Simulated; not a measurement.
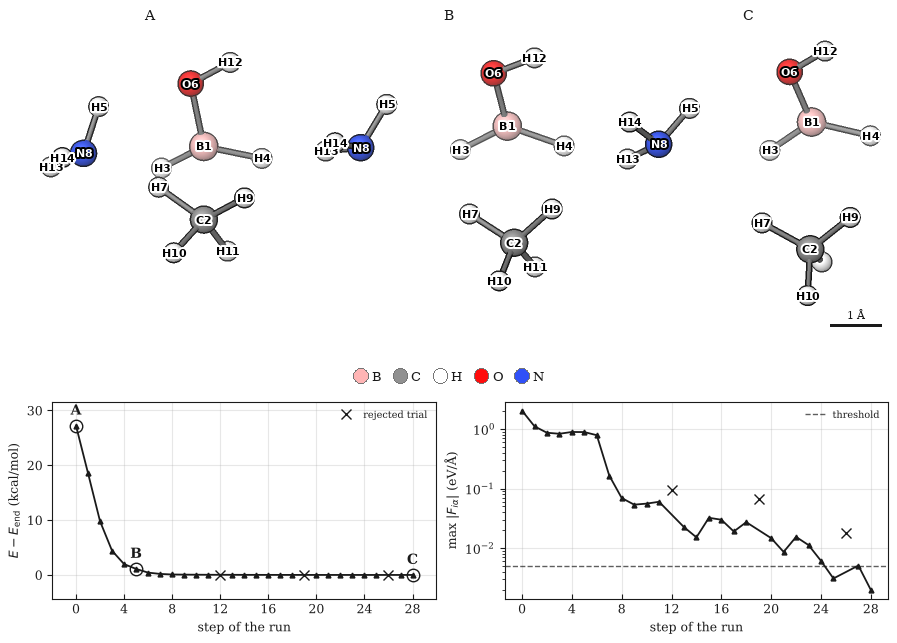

Frames of a relaxation of CH10BNO (started from a transition state, displaced along its imaginary mode), marked on the history of the run. A ball-and-stick model, seen at a tilt.

Theory: RKS PBE0-D4/def2-TZVP.

Input
```yaml
crystal:
  periodic: [false, false, false]
  atoms:
    - {symbol: B, position_ang: [-0.473718, -1.162098, 0.174124]}
    - {symbol: C, position_ang: [0.143034, 0.440875, 1.295522]}
    - {symbol: H, position_ang: [-1.543202, -0.769599, -0.215685]}
    - {symbol: H, position_ang: [-0.493323, -1.887446, 1.148556]}
    - {symbol: H, position_ang: [0.368580, 0.322050, -1.760986]}
    - {symbol: O, position_ang: [0.466112, -1.459459, -0.808953]}
    - {symbol: H, position_ang: [-0.050728, 0.489575, 0.183323]}
    - {symbol: N, position_ang: [0.016382, 1.141492, -1.336186]}
    - {symbol: H, position_ang: [1.103842, 0.006536, 1.650140]}
    - {symbol: H, position_ang: [0.206987, 1.514842, 1.363521]}
    - {symbol: H, position_ang: [-0.648950, 0.128893, 1.992668]}
    - {symbol: H, position_ang: [1.171984, -2.017333, -0.490467]}
    - {symbol: H, position_ang: [-0.903817, 1.335930, -1.693503]}
    - {symbol: H, position_ang: [0.636818, 1.915642, -1.501973]}
basis:
  gaussian: {orbitals: def2-TZVP}
hamiltonian: {xc: pbe0, dispersion: d4}
relax: {f_tol: 0.005, max_steps: 200}
```

Run as
```bash
dft run in.yaml --threads 3 --pin off --events-out ev --progress --plain --max-ram 6092MiB
```

> Describe the path.

The energy falls by 27.2 kcal/mol in 25 accepted moves (28 points after the start). The largest force component goes from 2 to 0.002 eV/Å. The line search rejected the trial steps at points 12, 19, 26 of the run, counted from 0. The forces were under the threshold at step 25 (counted from 0), but the run went on from there. The largest move after the best rigid fit is that of H10, 1.16 Å. By element the largest moves are H 1.16 Å, B 0.73 Å, C 0.71 Å, N 0.50 Å, O 0.36 Å. Near-neighbour distances that change, for instance: B1–H7 1.705 → 3.257 Å, B1–C2 2.051 → 3.431 Å, B1–O6 1.392 → 1.351 Å, C2–H7 1.130 → 1.091 Å. Bond angles that change, for instance: H7–C2–H10 91.7° → 109.6°, H7–C2–H11 120.8° → 110.0°, H7–C2–H9 118.6° → 110.0°. From step 0 to 5: H10 moves most (0.88 Å), energy −26.1 kcal/mol. From step 5 to 28: H7 moves most (0.44 Å), energy −1.10 kcal/mol.

Timing: the PBE0-D4/def2-TZVP run behind this (14 atoms in its input) took 81 s (wall time) on 3 threads of Intel Xeon at 2.3 GHz. The host was shared with other jobs. The program was a development build.
